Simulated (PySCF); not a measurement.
```xyz
13
charge -1, multiplicity 1
S     2.8842   -0.0332   -0.0911
C     1.0993   -0.0956   -0.0310
C     0.4883   -1.3391    0.0307
C    -0.8959   -1.3951    0.0730
C    -1.6498   -0.2409    0.0558
C    -1.0302    1.0057   -0.0040
Se   -2.0360    2.5869   -0.0252
C     0.3598    1.0680   -0.0479
H     2.9625    1.2935   -0.1354
H     1.0867   -2.2390    0.0436
H    -1.3853   -2.3603    0.1196
H    -2.7284   -0.2856    0.0882
H     0.8406    2.0352   -0.0940
```

Work out the structure from the coordinates.

The species is C6H5SSe(-). Its SMILES string is `Sc1cccc([Se-])c1`. Independent rings (smallest set): 1 of 6 members, 1 of them aromatic. Among its groups: thiol. The point group is Cs. All atoms lie on one plane. Coordination: 1 S bent; 6 C trigonal planar.

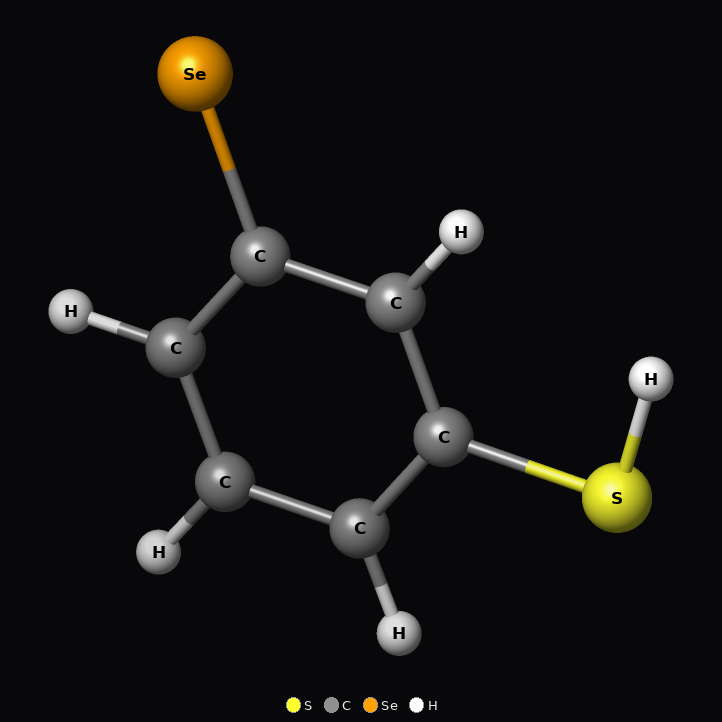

Source: calculation with PySCF.

The PySCF run behind this (13 atoms in its input) took 2.5 min (wall time) on one thread of Arm Neoverse N1, with a peak memory of 1.1 GiB. The host was shared with other jobs.
